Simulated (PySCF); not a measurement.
Input file:

```
{"job": {"kind": "epr", "basis": "pcH-1"}, "charge": 0, "multiplicity": 2}
O      2.756499     0.528843    -0.535246
C      2.050348    -0.229361     0.425525
C      0.559089    -0.113154     0.242379
C     -0.104078    -0.957489    -0.647456
C     -1.457142    -0.829691    -0.867758
C     -2.185064     0.161174    -0.196353
S     -3.877091     0.323272    -0.455664
C     -1.520051     1.015271     0.693124
C     -0.166302     0.876180     0.902763
H      2.492486     0.241092    -1.416515
H      2.352574    -1.286228     0.375380
H      2.352767     0.177327     1.392924
H      0.448581    -1.729414    -1.165353
H     -1.969567    -1.487355    -1.553145
H     -2.082864     1.779066     1.207487
H      0.342217     1.539412     1.586496
```

Run with:

```sh
OMP_NUM_THREADS=1 python probes_run.py task.json out
```

Geometry: GFN2-xTB.

Computed with UKS B3LYP, pcH-1 on C H O S, non-relativistic, mean-field spin-orbit, GIAO (PySCF 2.14.0, density-fitted response routines).

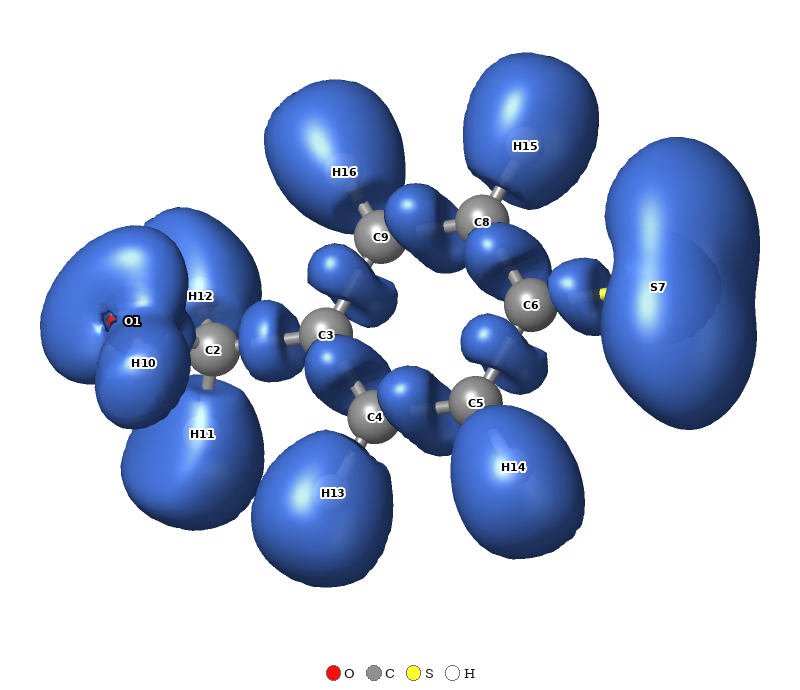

C$_{7}$H$_{7}$OS (doublet). Isosurface of the ELF at 0.75 (blue), seen at a tilt. Only the valence region is drawn (cores and ρ < 0.01 e/Å³ removed).

Identify the bonds, lone pairs and shells in this picture.

Answer. At this value the surface marks out seven regions between bonded C–C atoms (shared pairs), one region between bonded C–S atoms (shared pairs), six regions around hydrogen nuclei, one ring or bowl of non-bonding electrons around S and one joined region spread over several atoms (H, O), in which their bonds and any lone pairs are merged. Profiles from the grid: C–C (1.38 Å): the ELF peaks at about 0.95 between the atoms, as expected for localised, covalent bonding. C–O (1.41 Å): the ELF peaks at about 0.90 between the atoms: a shared but strongly polarised pair.

The PySCF run behind this (16 atoms in its input) took 82 s on one thread of Arm Neoverse V2, with a peak memory of 1 GiB. The host was shared with other jobs, which can slow a run.
